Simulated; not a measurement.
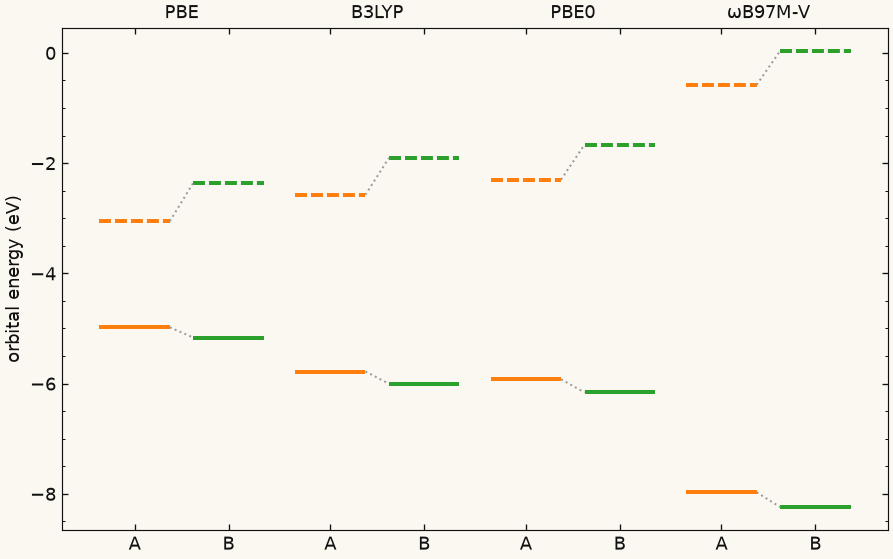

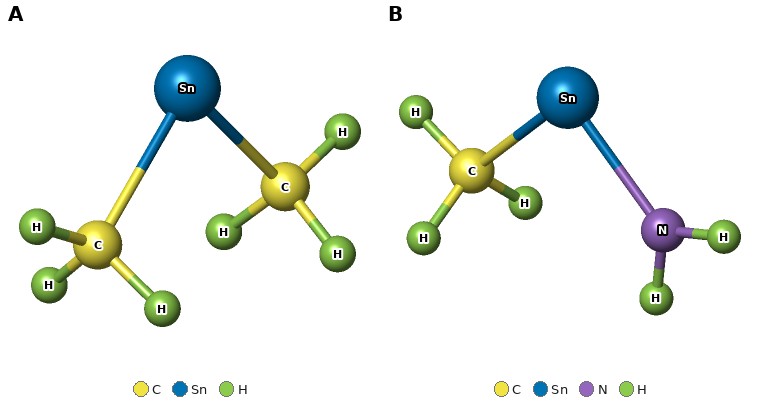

One change: A, C₂H₆Sn (SMILES [CH3][Sn][CH3]), becomes B, CH₅NSn (SMILES [CH3][Sn][NH2]). CH₃ on Sn is replaced by NH₂. HOMO (solid) and LUMO (dashed) computed in def2-TZVPP at PBE0-D4/def2-TZVP geometries, both minima by their frequencies, gas phase. Empty levels above zero depend strongly on the basis.

> What does the change do to HOMO and LUMO?

PBE: the HOMO falls by 0.19 eV, the LUMO rises by 0.70 eV, and the separation goes from 1.93 to 2.81 eV. B3LYP: the HOMO falls by 0.22 eV, the LUMO rises by 0.67 eV, and the separation goes from 3.21 to 4.10 eV. PBE0: the HOMO falls by 0.24 eV, the LUMO rises by 0.63 eV, and the separation goes from 3.62 to 4.50 eV. ωB97M-V: the HOMO falls by 0.27 eV, the LUMO rises by 0.61 eV, and the separation goes from 7.39 to 8.28 eV.

> Do the functionals agree on the effect?

They agree on the direction for both levels; the HOMO shift lies between −0.27 and −0.19 eV and the LUMO shift between 0.61 and 0.70 eV, while the separations themselves differ by up to 5.5 eV between functionals.

Known limits of this run: core potentials past krypton; spin-orbit coupling is left out, and with Sn it can shift these values.
